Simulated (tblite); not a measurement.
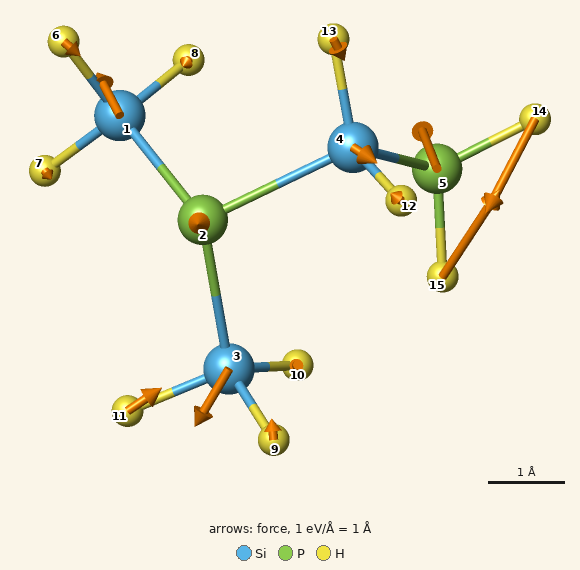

Starting geometry of Si₃P₂H₁₀ with the computed forces as orange arrows. The picture is a ball-and-stick view, seen at a tilt.

Method: GFN2-xTB geometry optimisation, gas phase (tblite 0.8.0). 

Question: What follows when this structure is relaxed?

Answer: It isn't relaxed: the largest force vector, on P5, is 1.58 eV/Å. The final displacements follow the starting forces only in part (cosine between the two patterns 0.33). H8 moves most after the best rigid fit: 0.82 Å. Largest moves by element: H 0.82 Å, P 0.30 Å, Si 0.14 Å. Among the contacts that change: P5–H14 1.444 → 1.381 Å, P5–H15 1.445 → 1.383 Å, Si4–P5 2.207 → 2.250 Å, Si3–H11 1.493 → 1.460 Å. Among the angles between lasting bonds that change: H14–P5–H15 113.6° → 92.4°, Si4–P5–H14 112.4° → 94.0°, Si4–P5–H15 107.9° → 95.4°. Among other motions, groups turn about Si1–P2 by about 25°. Over 100 geometry steps the energy falls by 0.800 eV.
